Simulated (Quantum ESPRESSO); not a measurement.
# The (110) face of zinc-blende GaP (18-atom slab): surface electronic structure, part 2 of 5

Aim: the bands that angle-resolved photoemission would see on the (110) face of zinc-blende GaP (18-atom slab), and the vacuum level.

Quantum ESPRESSO 7.5; DFT, PBEsol, plane waves, ultrasoft GBRV pseudopotentials, scalar-relativistic.

So far: Set-up; Relaxing the atoms.

**3. Self-consistent run**

The self-consistent run comes first.

scf.in

```
&control
  calculation = 'scf'
  prefix = 'pes'
  outdir = './tmp'
  pseudo_dir = './pp'
  tprnfor = .true.
/
&system
  ibrav = 0
  nat = 18
  ntyp = 2
  ecutwfc = 40.0
  ecutrho = 200.0
  occupations = 'smearing'
  nbnd = 129
  smearing = 'fd'
  degauss = 0.00147
/
&electrons
  conv_thr = 1.1e-07
  mixing_beta = 0.3
  electron_maxstep = 120
  mixing_mode = 'local-TF'
/
ATOMIC_SPECIES
P 30.9738 p_pbesol_v1.5.uspp.F.UPF
Ga 69.7230 ga_pbesol_v1.4.uspp.F.UPF
CELL_PARAMETERS angstrom
 3.854438940 0.000000000 0.000000000
 0.000000000 5.451001510 0.000000000
 0.000000000 0.000000000 29.717755080
ATOMIC_POSITIONS crystal
P 0.500000000 0.259003410 0.766741290
Ga 0.000000000 0.048374330 0.745569340
Ga 0.500000000 0.477897320 0.697551300
P 0.000000000 0.730673530 0.694098180
Ga 0.000000000 -0.005309590 0.629685360
P 0.500000000 0.245924830 0.629844020
Ga 0.500000000 0.500000000 0.564850780
P 0.000000000 0.750000000 0.564850780
Ga 0.000000000 0.000000000 0.500000000
P 0.500000000 0.250000000 0.500000000
Ga 0.500000000 0.500000000 0.435149220
P 0.000000000 0.750000000 0.435149220
Ga 0.000000000 -0.005309590 0.370314640
P 0.500000000 0.245924830 0.370155980
Ga 0.500000000 0.477897320 0.302448700
P 0.000000000 0.730673530 0.305901820
Ga 0.000000000 0.048374330 0.254430660
P 0.500000000 0.259003410 0.233258710
K_POINTS automatic
8 6 1 0 0 0
```

Started as:

```bash
$ OMP_NUM_THREADS=1 mpirun -n 4 pw.x -nk 4 -in scf.in > scf.out
```

Log:

```text
[banner, memory and clock lines left out]
Program PWSCF v.7.5 starts

          URL

     Message from routine setup:
     using ibrav=0 with symmetry is DISCOURAGED, use correct ibrav instead

     G-vector sticks info

     bravais-lattice index     =            0
     lattice parameter (alat)  =       7.2838  a.u.
     unit-cell volume          =    4213.5686 (a.u.)^3
     number of atoms/cell      =           18
     number of atomic types    =            2
     number of electrons       =       216.00
     number of Kohn-Sham states=          129
     kinetic-energy cutoff     =      40.0000  Ry
     charge density cutoff     =     200.0000  Ry
     scf convergence threshold =      1.1E-07
     mixing beta               =       0.3000
     number of iterations used =            8  local-TF  mixing
     Exchange-correlation= SLA  PW   PSX  PSC
                           (   1   4  10   8   0   0   0)

     celldm(1)=   7.283834  celldm(2)=   0.000000  celldm(3)=   0.000000
     celldm(4)=   0.000000  celldm(5)=   0.000000  celldm(6)=   0.000000

     crystal axes: (cart. coord. in units of alat)
               a(1) = (   1.000000   0.000000   0.000000 )
               a(2) = (   0.000000   1.414214   0.000000 )
               a(3) = (   0.000000   0.000000   7.710008 )

     reciprocal axes: (cart. coord. in units 2 pi/alat)
               b(1) = (  1.000000  0.000000  0.000000 )
               b(2) = (  0.000000  0.707107  0.000000 )
               b(3) = (  0.000000  0.000000  0.129702 )

     PseudoPot. # 1 for P  read from file:
     ./pp/p_pbesol_v1.5.uspp.F.UPF
     Pseudo is Ultrasoft + core correction, Zval =  5.0
     Generated by new atomic code, or converted to UPF format
     Using radial grid of  903 points,  6 beta functions with:
                l(1) =   0
                l(2) =   0
                l(3) =   1
                l(4) =   1
                l(5) =   2
                l(6) =   2
     Q(r) pseudized with  8 coefficients,  rinner =    1.300   1.300   1.300
                                                       1.300   1.300

     PseudoPot. # 2 for Ga read from file:
     ./pp/ga_pbesol_v1.4.uspp.F.UPF
     Pseudo is Ultrasoft + core correction, Zval = 19.0
     Generated by new atomic code, or converted to UPF format
     Using radial grid of  871 points,  6 beta functions with:
                l(1) =   0
                l(2) =   0
                l(3) =   1
                l(4) =   1
                l(5) =   2
                l(6) =   2
     Q(r) pseudized with  8 coefficients,  rinner =    1.250   1.250   1.250
                                                       1.250   1.250

     atomic species   valence    mass     pseudopotential
     P                 5.00    30.97380     P ( 1.00)
     Ga               19.00    69.72300     Ga( 1.00)

      4 Sym. Ops. (no inversion) found

   Cartesian axes

     site n.     atom                  positions (alat units)
         1        P      tau(   1) = (   0.5000000   0.3662862   5.9115815  )
         2        Ga     tau(   2) = (   0.0000000   0.0684117   5.7483456  )
         3        Ga     tau(   3) = (   0.5000000   0.6758491   5.3781261  )
         4        P      tau(   4) = (   0.0000000   1.0333287   5.3515025  )
         5        Ga     tau(   5) = (   0.0000000  -0.0075089   4.8548792  )
         6        P      tau(   6) = (   0.5000000   0.3477903   4.8561024  )
         7        Ga     tau(   7) = (   0.5000000   0.7071070   4.3550040  )
         8        P      tau(   8) = (   0.0000000   1.0606605   4.3550040  )
         9        Ga     tau(   9) = (   0.0000000   0.0000000   3.8550040  )
        10        P      tau(  10) = (   0.5000000   0.3535535   3.8550040  )
        11        Ga     tau(  11) = (   0.5000000   0.7071070   3.3550040  )
        12        P      tau(  12) = (   0.0000000   1.0606605   3.3550040  )
        13        Ga     tau(  13) = (   0.0000000  -0.0075089   2.8551288  )
        14        P      tau(  14) = (   0.5000000   0.3477903   2.8539056  )
        15        Ga     tau(  15) = (   0.5000000   0.6758491   2.3318819  )
        16        P      tau(  16) = (   0.0000000   1.0333287   2.3585055  )
        17        Ga     tau(  17) = (   0.0000000   0.0684117   1.9616624  )
        18        P      tau(  18) = (   0.5000000   0.3662862   1.7984265  )

     number of k points=    20  Fermi-Dirac smearing, width (Ry)=  0.0015
                       cart. coord. in units 2pi/alat
        k(    1) = (   0.0000000   0.0000000   0.0000000), wk =   0.0416667
        k(    2) = (   0.0000000   0.1178511   0.0000000), wk =   0.0833333
        k(    3) = (   0.0000000   0.2357022   0.0000000), wk =   0.0833333
        k(    4) = (   0.0000000  -0.3535533   0.0000000), wk =   0.0416667
        k(    5) = (   0.1250000   0.0000000   0.0000000), wk =   0.0833333
        k(    6) = (   0.1250000   0.1178511   0.0000000), wk =   0.1666667
        k(    7) = (   0.1250000   0.2357022   0.0000000), wk =   0.1666667
        k(    8) = (   0.1250000  -0.3535533   0.0000000), wk =   0.0833333
        k(    9) = (   0.2500000   0.0000000   0.0000000), wk =   0.0833333
        k(   10) = (   0.2500000   0.1178511   0.0000000), wk =   0.1666667
        k(   11) = (   0.2500000   0.2357022   0.0000000), wk =   0.1666667
        k(   12) = (   0.2500000  -0.3535533   0.0000000), wk =   0.0833333
        k(   13) = (   0.3750000   0.0000000   0.0000000), wk =   0.0833333
        k(   14) = (   0.3750000   0.1178511   0.0000000), wk =   0.1666667
        k(   15) = (   0.3750000   0.2357022   0.0000000), wk =   0.1666667
        k(   16) = (   0.3750000  -0.3535533   0.0000000), wk =   0.0833333
        k(   17) = (  -0.5000000   0.0000000   0.0000000), wk =   0.0416667
        k(   18) = (  -0.5000000   0.1178511   0.0000000), wk =   0.0833333
        k(   19) = (  -0.5000000   0.2357022   0.0000000), wk =   0.0833333
        k(   20) = (  -0.5000000  -0.3535533   0.0000000), wk =   0.0416667

     Dense  grid:   201471 G-vectors     FFT dimensions: (  36,  48, 256)

     Smooth grid:   144003 G-vectors     FFT dimensions: (  30,  45, 240)

     Check: negative core charge=   -0.000001

     Initial potential from superposition of free atoms

     starting charge     206.9986, renormalised to     216.0000

     negative rho (up, down):  4.343E-03 0.000E+00
     Starting wfcs are  144 randomized atomic wfcs

     per-process dynamical memory:   417.9 Mb

     Self-consistent Calculation

     iteration #  1     ecut=    40.00 Ry     beta= 0.30
     Davidson diagonalization with overlap
[...]
estimated scf accuracy    <       0.00110379 Ry

     iteration # 13     ecut=    40.00 Ry     beta= 0.30
     Davidson diagonalization with overlap
     ethr =  2.90E-07,  avg # of iterations =  3.1

     negative rho (up, down):  6.685E-04 0.000E+00

     total energy              =   -3874.59200728 Ry
     estimated scf accuracy    <       0.00006815 Ry

     iteration # 14     ecut=    40.00 Ry     beta= 0.30
     Davidson diagonalization with overlap
     ethr =  3.16E-08,  avg # of iterations =  4.5

     negative rho (up, down):  2.476E-04 0.000E+00

     total energy              =   -3874.59207609 Ry
     estimated scf accuracy    <       0.00007713 Ry

     iteration # 15     ecut=    40.00 Ry     beta= 0.30
     Davidson diagonalization with overlap
     ethr =  3.16E-08,  avg # of iterations =  4.6

     negative rho (up, down):  4.386E-04 0.000E+00

     total energy              =   -3874.59207870 Ry
     estimated scf accuracy    <       0.00001709 Ry

     iteration # 16     ecut=    40.00 Ry     beta= 0.30
     Davidson diagonalization with overlap
     ethr =  7.91E-09,  avg # of iterations =  4.1

     negative rho (up, down):  6.460E-04 0.000E+00

     total energy              =   -3874.59208452 Ry
     estimated scf accuracy    <       0.00000724 Ry

     iteration # 17     ecut=    40.00 Ry     beta= 0.30
     Davidson diagonalization with overlap
     ethr =  3.35E-09,  avg # of iterations =  2.1

     negative rho (up, down):  6.816E-04 0.000E+00

     total energy              =   -3874.59208474 Ry
     estimated scf accuracy    <       0.00000156 Ry

     iteration # 18     ecut=    40.00 Ry     beta= 0.30
     Davidson diagonalization with overlap
     ethr =  7.21E-10,  avg # of iterations =  5.4

     negative rho (up, down):  7.157E-04 0.000E+00

     End of self-consistent calculation

          k = 0.0000 0.0000 0.0000 ( 17991 PWs)   bands (ev):

   -91.8415 -91.8415 -91.6940 -91.6940 -91.6688 -91.6688 -91.6288 -91.6284
   -91.6275 -91.6249 -91.6247 -91.6175 -91.6175 -91.6173 -91.6171 -91.6159
   -91.6158 -91.6158 -91.6156 -91.6148 -91.6147 -91.5458 -91.5458 -91.5358
   -91.5358 -91.5220 -91.5219 -12.4266 -12.4265 -12.3833 -12.3751 -12.3678
   -12.3543 -12.3259 -12.3109 -12.3095 -12.2994 -12.2994 -12.2957 -12.2711
   -12.2711 -12.2681 -12.2616 -12.2610 -12.2584 -12.2432 -12.2417 -12.2303
   -12.2299 -12.2132 -12.2103 -12.2022 -12.1970 -12.1895 -12.1889 -12.1772
   -12.1710 -12.1693 -12.1636 -12.1615 -12.1613 -12.1575 -12.1532 -12.1455
   -12.1402 -12.1401 -12.1365 -12.1363 -12.0831 -12.0830 -12.0727 -12.0727
   -10.1752  -9.8753  -9.4374  -8.8494  -8.1914  -7.6568  -7.3387  -7.2196
    -7.1907  -4.5077  -4.3482  -4.0424  -3.4912  -2.7536  -1.9483  -1.7248
    -1.5697  -0.9756  -0.9280  -0.8341  -0.3821  -0.3614  -0.1431   0.1879
     0.2062   0.2379   0.6281   1.1339   1.2127   1.2338   1.5854   1.9338
     1.9914   2.0679   2.1610   2.2341   3.8395   3.9379   4.0257   4.2766
     4.3795   4.4572   4.8464   5.1162   5.1604   5.3014   5.5349   5.9710
     6.0782   6.1719   6.3477   6.3775   6.4755   6.5454   6.9275   6.9352
     6.9570

          k = 0.0000 0.1179 0.0000 ( 18065 PWs)   bands (ev):

[...]
7.1021

          k = 0.0000 0.2357 0.0000 ( 18019 PWs)   bands (ev):

[...]
7.2608

          k = 0.0000-0.3536 0.0000 ( 18008 PWs)   bands (ev):

[...]
7.3108

          k = 0.1250 0.0000 0.0000 ( 18059 PWs)   bands (ev):

[...]
7.1147

          k = 0.1250 0.1179 0.0000 ( 18029 PWs)   bands (ev):

[...]
7.1303

          k = 0.1250 0.2357 0.0000 ( 18025 PWs)   bands (ev):

[...]
7.3177

          k = 0.1250-0.3536 0.0000 ( 18004 PWs)   bands (ev):

[...]
7.2608

          k = 0.2500 0.0000 0.0000 ( 18033 PWs)   bands (ev):

[...]
7.6425

          k = 0.2500 0.1179 0.0000 ( 18028 PWs)   bands (ev):

[...]
7.7557

          k = 0.2500 0.2357 0.0000 ( 17988 PWs)   bands (ev):

[...]
7.7648

          k = 0.2500-0.3536 0.0000 ( 17928 PWs)   bands (ev):

[...]
7.8375

          k = 0.3750 0.0000 0.0000 ( 18016 PWs)   bands (ev):

[...]
7.9956

          k = 0.3750 0.1179 0.0000 ( 17987 PWs)   bands (ev):

[...]
7.9834

          k = 0.3750 0.2357 0.0000 ( 17961 PWs)   bands (ev):

[...]
7.8086

          k = 0.3750-0.3536 0.0000 ( 17978 PWs)   bands (ev):

[...]
7.6260

          k =-0.5000 0.0000 0.0000 ( 17998 PWs)   bands (ev):

[...]
7.5576

          k =-0.5000 0.1179 0.0000 ( 17984 PWs)   bands (ev):

[...]
7.8686

          k =-0.5000 0.2357 0.0000 ( 17998 PWs)   bands (ev):

[...]
7.9213

          k =-0.5000-0.3536 0.0000 ( 18004 PWs)   bands (ev):

[...]
-12.1392 -12.1381 -12.1258 -12.1255 -12.0889 -12.0888 -12.0692 -12.0692
    -8.1374  -8.0644  -7.9163  -7.7798  -7.6122  -7.4568  -7.3341  -6.9437
    -6.8933  -4.5139  -4.4634  -4.3727  -4.3091  -4.2732  -4.0281  -4.0267
    -3.9763  -3.9514  -1.4191  -1.3778  -1.2884  -1.2387  -0.8372  -0.6897
    -0.5590  -0.4088  -0.1561   0.0564   0.2820   0.4626   0.6130   0.8887
     0.9217   1.0219   1.4441   1.5724   3.6014   4.0623   4.3025   5.0881
     5.2366   5.5092   5.6816   5.9893   6.0463   6.3872   6.5306   6.6084
     6.6201   6.6248   6.7506   6.7928   7.0777   7.1086   7.1279   7.3021
     7.7684

     the Fermi energy is     2.7139 ev

!    total energy              =   -3874.59208462 Ry
     estimated scf accuracy    <       0.00000007 Ry
     smearing contrib. (-TS)   =      -0.00000000 Ry
     internal energy E=F+TS    =   -3874.59208462 Ry

     The total energy is F=E-TS. E is the sum of the following terms:
     one-electron contribution =  -16945.76742949 Ry
     hartree contribution      =    8504.08822034 Ry
     xc contribution           =    -484.78339287 Ry
     ewald contribution        =    5051.87051740 Ry

     convergence has been achieved in  18 iterations

     negative rho (up, down):  7.157E-04 0.000E+00

     Forces acting on atoms (cartesian axes, Ry/au):

     atom    1 type  1   force =     0.00000000   -0.00124712   -0.00328256
     atom    2 type  2   force =     0.00000000    0.00616701    0.00047389
     atom    3 type  2   force =     0.00000000    0.00465299   -0.00035851
     atom    4 type  1   force =     0.00000000   -0.00091369   -0.00252607
     atom    5 type  2   force =    -0.00000000   -0.00051258    0.00132420
     atom    6 type  1   force =     0.00000000   -0.00066632    0.00196962
     atom    7 type  2   force =     0.00000000   -0.00275505    0.00335689
     atom    8 type  1   force =     0.00000000   -0.00497172   -0.00366884
     atom    9 type  2   force =     0.00000000    0.00103853    0.00000000
     atom   10 type  1   force =     0.00000000   -0.00054560    0.00000000
     atom   11 type  2   force =     0.00000000   -0.00275505   -0.00335689
     atom   12 type  1   force =     0.00000000   -0.00497172    0.00366884
     atom   13 type  2   force =     0.00000000   -0.00051258   -0.00132420
     atom   14 type  1   force =     0.00000000   -0.00066632   -0.00196962
     atom   15 type  2   force =     0.00000000    0.00465299    0.00035851
     atom   16 type  1   force =     0.00000000   -0.00091369    0.00252607
     atom   17 type  2   force =     0.00000000    0.00616701   -0.00047389
     atom   18 type  1   force =    -0.00000000   -0.00124712    0.00328256

     Total force =     0.016950     Total SCF correction =     0.001792
     SCF correction compared to forces is large: reduce conv_thr to get better values

     XML data file, charge density, pseudopotentials, collected wavefunctions

                                        0.00s GPU  (     694 calls)
```

Elapsed: 6.5 min, on 4 MPI ranks of AMD EPYC 9R14 (Zen 4), shared host.

This step gave:

- free energy: -52716.5109 eV
- Fermi energy: 2.714 eV
- gap on the k-mesh: 0.9907 eV

**4. Planar potential and vacuum level**

pp.x writes the bare plus Hartree potential and average.x takes its planar mean, whose flat part in the vacuum is the vacuum level.

pp.in

```
&inputpp
  prefix = 'pes'
  outdir = './tmp'
  filplot = 'v.dat'
  plot_num = 11
/
```

average.in

```
1
v.dat
1.0
400
3
3.779
```

Started as:

```bash
$ OMP_NUM_THREADS=1 pp.x -in pp.in > pp.out
$ OMP_NUM_THREADS=1 average.x < average.in > average.out
```

Log:

```text
[banner, memory and clock lines left out]
Program POST-PROC v.7.5 starts

          URL

     ./tmp/pes.save/

     IMPORTANT: XC functional enforced from input :
     Exchange-correlation= PBESOL
                           (   1   4  10   8   0   0   0)
     Any further DFT definition will be discarded
     Please, verify this is what you really want

     G-vector sticks info

     Check: negative core charge=   -0.000001

     negative rho (up, down):  7.157E-04 0.000E+00

     Calling punch_plot, plot_num =  11
     Writing data to file  v.dat
     Message from routine chdens:
     namelist plot not found or invalid, exiting
```

Run time: 4.8 s. Hardware: 1 MPI rank.

This step gave:

```yaml
ionisation_potential_upper_face: 5.307 eV
upper_vacuum_level_less_the_lowest_empty_level_kohn_sham_affinity: 4.316 eV
ionisation_potential_lower_face: 5.307 eV
```

The planar mean, electrostatic potential oscillates, so the rows of the table below give means over windows of 1.93 Å about each position, cut where the curve ends. Its maxima inside the range that stand out by 2 % of the span (Å: eV): 8.2: -2.02, 10.0: 0.358, 12.0: 0.155, 13.9: 0.123, 15.8: 0.123, 17.8: 0.155, 19.7: 0.358, 21.5: -2.02. Its minima: 7.1: -6.81, 9.1: -9.69, 11.0: -9.47, 12.9: -9.53, 14.9: -9.54, 16.8: -9.53, 18.7: -9.47, 20.7: -9.69, 22.6: -6.81.

From the valence-band maximum. The planar mean, electrostatic potential by z; means over each step:

| z (Å) | planar mean, electrostatic potential (eV) |
| --- | --- |
| 0.96 | 5.31 |
| 2.90 | 5.31 |
| 4.83 | 5.14 |
| 6.76 | -2.30 |
| 8.69 | -5.46 |
| 10.62 | -4.42 |
| 12.55 | -4.55 |
| 14.48 | -4.57 |
| 16.41 | -4.57 |
| 18.34 | -4.52 |
| 20.27 | -4.61 |
| 22.20 | -4.26 |
| 24.13 | 3.89 |
| 26.06 | 5.30 |
| 27.99 | 5.31 |

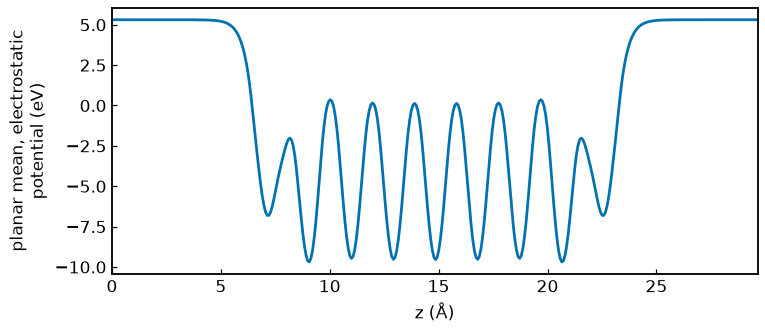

Planar mean, electrostatic potential, plotted against z.

[end of part 2 of 5]

[Logs are printed without paths, hosts, clocks, repeated set-up lines and the standing remarks that a program may print on its own settings, such as how far it seeks lower states.]

[Hosts, paths, dates, database ids (printed as entryN), source tags and the programs' standing remarks are cut or masked in the printed files.]

[Maps of the electrostatic potential energy from the unnamed code leave out the sawtooth potential of an applied field or a dipole correction, so their vacuum need not be flat; work functions include it.]
